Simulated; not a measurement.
# Al: vibrational heat capacity

A slab with the composition Al, 8.2 Å thick, a = 2.749 Å in the plane. The phonons behind the curve were computed with LDA by density-functional perturbation theory on 4 × 4 × 1 wavevectors.

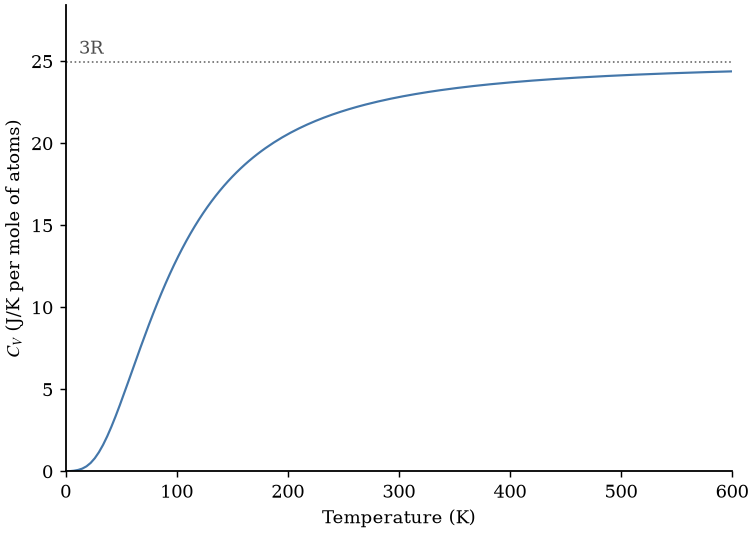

At 300 K the heat capacity is 22.8 J/K per mole of atoms, 91 % of the classical 3R = 24.9. Half of 3R is reached at 97 K and 90 % at 275 K. The highest phonon frequency is 333 cm⁻¹, which corresponds to 479 K: far below that temperature the stiffest modes are hardly excited. All of this is harmonic, at constant volume.

The run (DFPT phonons, LDA, Al, 5 atoms, k-mesh 12×12×1, cutoff 420 eV, q-mesh 4×4×1) took 5.6 min on 4 threads of Arm Neoverse V1, shared host.
